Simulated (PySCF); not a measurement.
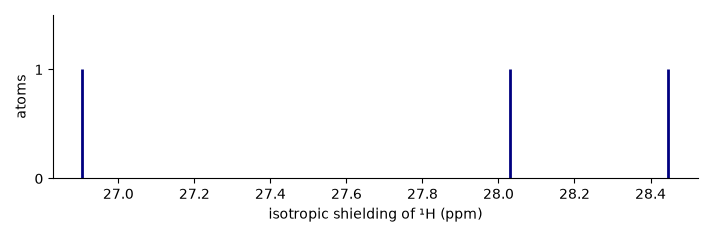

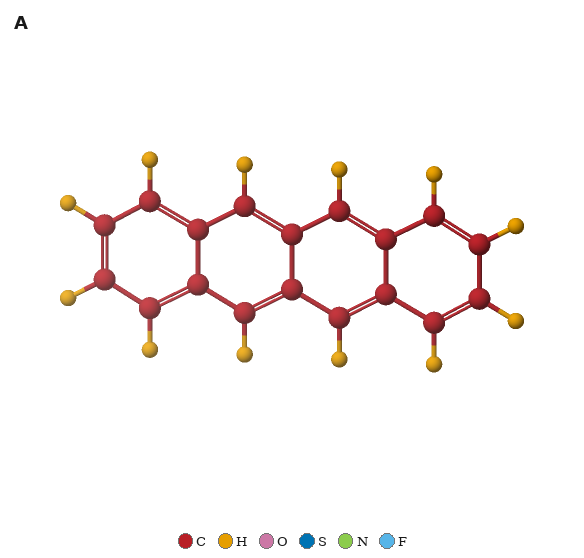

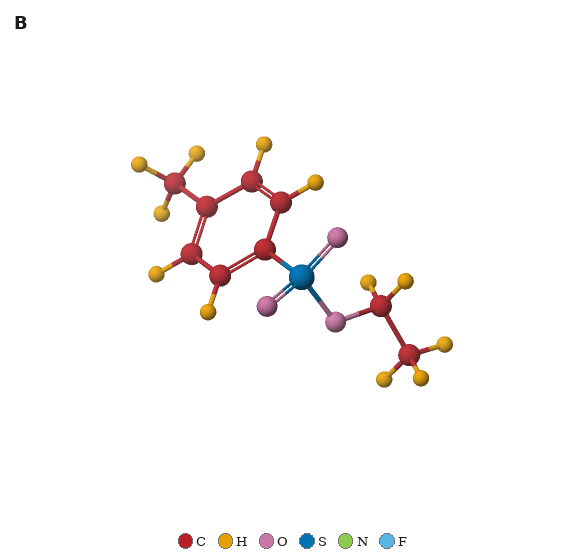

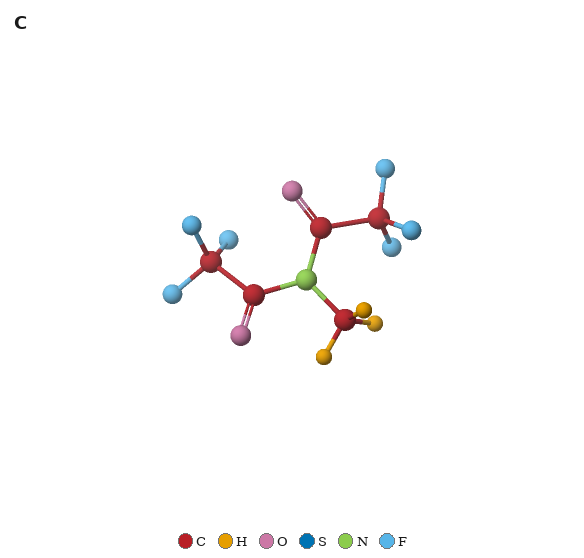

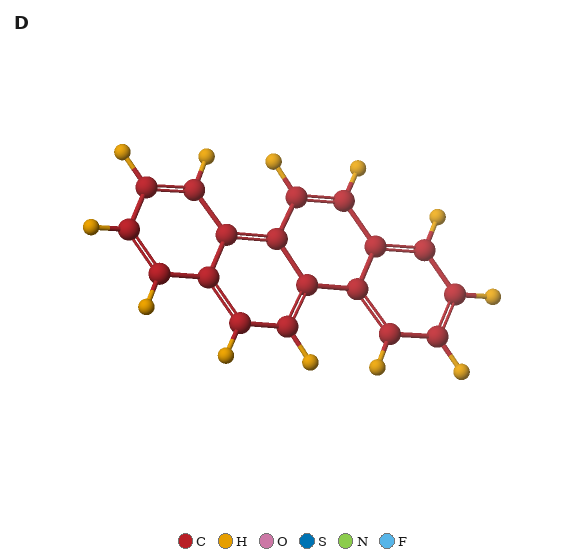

The sticks are computed shieldings of one of the molecules, for one fixed geometry (PBE0-D3(BJ)/def2-SVP) with near-equal lines merged to their mean. Low shielding means a high chemical shift. Method: GIAO PBE0/pcSseg-2 NMR shielding, non-relativistic, gas phase (PySCF 2.14.0).

Match the spectrum to a structure.

Answer. C, `CN(C(=O)C(F)(F)F)C(=O)C(F)(F)F`. Its 3 H atoms give lines at 26.91, 28.03, 28.45 ppm.

Run times: 4 timed runs behind this (PBE0/pcSseg-2 NMR shielding; inputs of 17 to 30 atoms) needed 73 s to 3.6 min of wall time each, on 2 threads of Arm Neoverse N1 or Arm Neoverse V1. The hosts were shared with other jobs, which can slow a run.
